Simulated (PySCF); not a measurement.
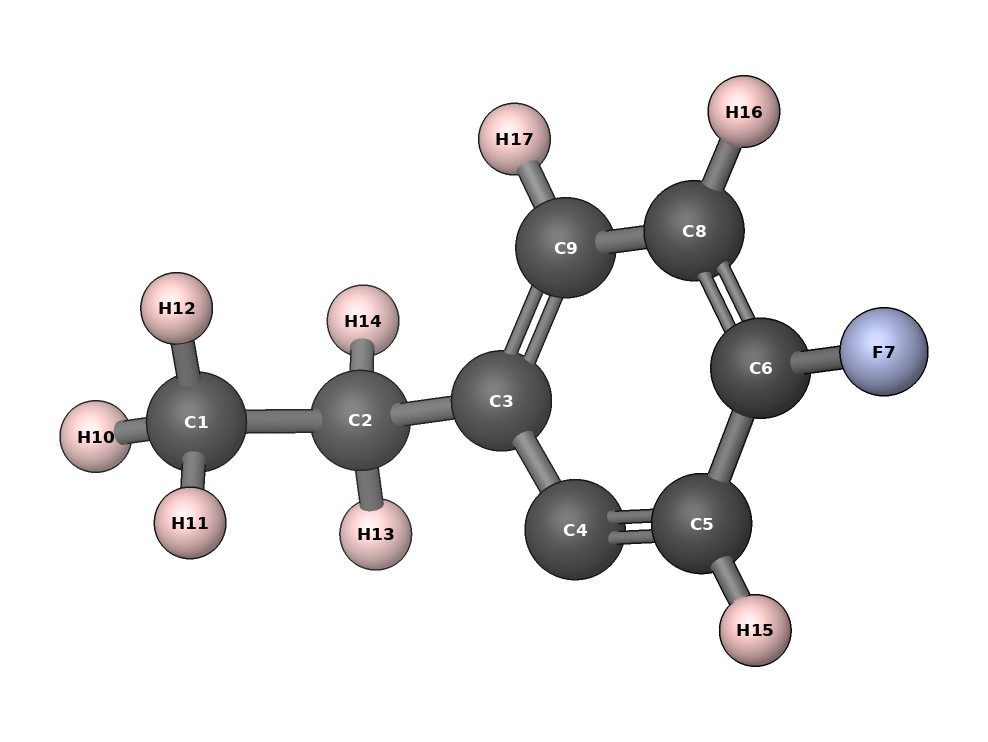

Charge 0, doublet. The computed structure is the end point of a PBE0-D3(BJ)/def2-SVP optimisation. No frequency run is at hand to confirm it as a minimum. Properties computed with UKS B3LYP, IGLO-III on C F, pcH-1 on H, non-relativistic (PySCF 2.14.0).

Give the isotropic hyperfine couplings (Fermi-contact term alone) of C1, C2, C3, C4, C5, C6, F7, C8, C9, H10, H11, H12, H13, H14, H15, H16, H17.

| atom | isotope | a_iso (MHz) |
| --- | --- | --- |
| C1 | 13C | −3.4 |
| C2 | 13C | 21.5 |
| C3 | 13C | 14.3 |
| C4 | 13C | 365.9 |
| C5 | 13C | 16.5 |
| C6 | 13C | 68.4 |
| F7 | 19F | 32.7 |
| C8 | 13C | −6.6 |
| C9 | 13C | 53.1 |
| H10 | 1H | 0.1 |
| H11 | 1H | 0.1 |
| H12 | 1H | 0.3 |
| H13 | 1H | −3.1 |
| H14 | 1H | −1.7 |
| H15 | 1H | 62.8 |
| H16 | 1H | 2.2 |
| H17 | 1H | 28.1 |

The PySCF run behind this (17 atoms in its input) took 2.5 min of wall time on one thread (processor not recorded).
